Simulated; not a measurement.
# PdS₂: electron bands

A single layer of PdS₂ with a hexagonal cell, 2.5 Å from its lowest to its highest nuclei, a = 3.554 Å in the plane. The plot shows bands computed with PBE and spin–orbit coupling (a plane-wave cutoff of 420 eV and 12 × 12 × 1 k-points). Dots are the computed points. Zero is the top of the valence band.

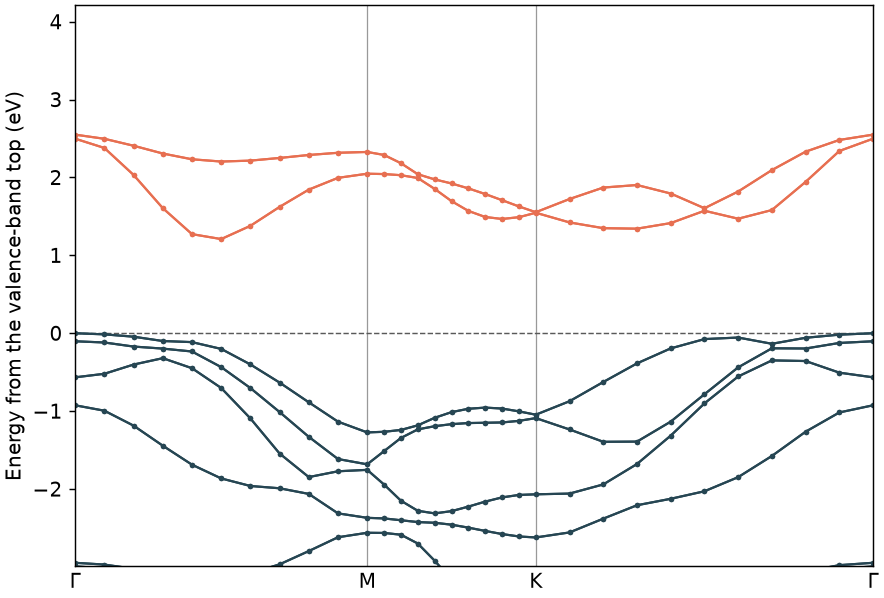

Along this path the valence-band top lies at Γ and the conduction-band bottom between Γ and M (about 50 % of the way from Γ). That makes an indirect gap of 1.21 eV. Vertical transitions start at 1.39 eV, between Γ and M (about 40 % of the way from Γ). PBE as a rule gives too small a gap, so the measured one is probably larger.

| point | highest filled (eV) | lowest empty (eV) | difference (eV) |
| --- | --- | --- | --- |
| Γ | 0.00 | 2.50 | 2.50 |
| M | −1.27 | 2.05 | 3.32 |
| K | −1.05 | 1.55 | 2.59 |

Run time: 18 s on 8 threads of Intel Xeon at 2.70GHz, shared host (SCF and bands, PBE, spin-orbit, PdS2, 3 atoms, k-mesh 12×12×1, cutoff 420 eV).
